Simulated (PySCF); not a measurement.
# Run report: C$_{4}$H$_{10}$Si, spin–spin coupling calculation

- system: C$_{4}$H$_{10}$Si, SMILES C=C(C)[SiH2]C
- method: PBE0/STO-3G indirect spin-spin coupling, non-relativistic, gas phase (PySCF 2.14.0)

The run did not end well. The geometry comes from this level: GFN2-xTB.

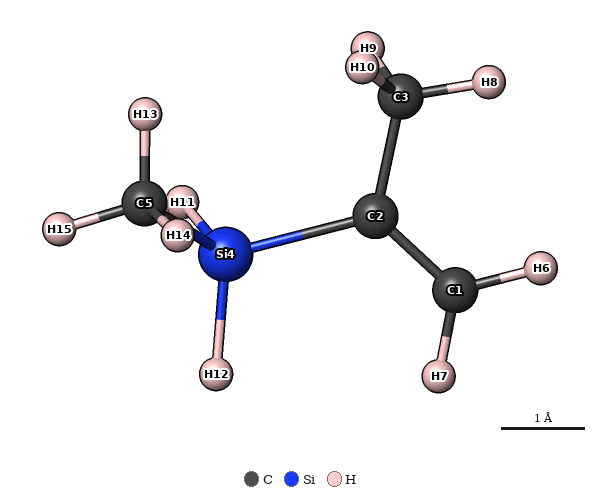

Fig. 1: The structure (ball-and-stick view, seen at a tilt; atoms are numbered from 1 in the order of the input).

Input file
```
{"job": {"kind": "j", "xc": "PBE0", "basis": "STO-3G", "scf": {"diis": false, "max_cycle": 8}}, "charge": 0, "multiplicity": 1}
C     -1.786288    -1.029585    -0.411997
C     -0.866705    -0.324136     0.232310
C     -1.238026     0.918815     0.984721
Si     0.959449    -0.821487     0.255019
C      2.019919     0.614595    -0.397924
H     -2.828987    -0.745408    -0.424803
H     -1.537429    -1.924116    -0.957839
H     -2.310909     1.101257     0.949616
H     -0.931123     0.833417     2.026358
H     -0.724238     1.780615     0.560322
H      1.363073    -1.120670     1.637931
H      1.148076    -2.007204    -0.587855
H      1.956190     1.485501     0.248361
H      1.707022     0.919073    -1.392881
H      3.065562     0.327324    -0.455492
```

The first line tells a small driver script what to run in PySCF; the rest is the geometry in Å.

Launch command:
```bash
OMP_NUM_THREADS=1 python <driver script> task.json out
```

Log
```
final grid: 110480 points
cycle   1  E = -442.3677248101  dE =  6.775e-02  |g| = 2.672e-01  |ddm| = 4.502e+00
cycle   2  E = -442.3771021440  dE = -9.377e-03  |g| = 2.137e-01  |ddm| = 6.847e-01
cycle   3  E = -442.3776655214  dE = -5.634e-04  |g| = 2.129e-01  |ddm| = 5.662e-01
cycle   4  E = -442.3690479148  dE =  8.618e-03  |g| = 2.724e-01  |ddm| = 6.019e-01
cycle   5  E = -442.3374513174  dE =  3.160e-02  |g| = 4.219e-01  |ddm| = 8.248e-01
cycle   6  E = -442.2541125633  dE =  8.334e-02  |g| = 6.606e-01  |ddm| = 1.280e+00
cycle   7  E = -442.0579042289  dE =  1.962e-01  |g| = 1.005e+00  |ddm| = 1.991e+00
cycle   8  E = -441.7790606074  dE =  2.788e-01  |g| = 1.319e+00  |ddm| = 2.823e+00
SCF not converged, last energy = -441.7790606074
```

Outcome

- outcome: not converged
- total energy: −441.779061 hartree
- HOMO: −2.81 eV
- LUMO: 6.65 eV
- dipole moment: 5.84 D
- hardware: 1 CPU thread, shared host
- wall time: 1.4 s
- peak memory: 0.36 GiB

Diagnosis

Some settings of this run were drawn to be unusual or wrong. The run did not converge. At least one of its steps failed, so the values that rest on that step are not results.

Hardware: one thread of Arm Neoverse V2. The machine was shared with other jobs.
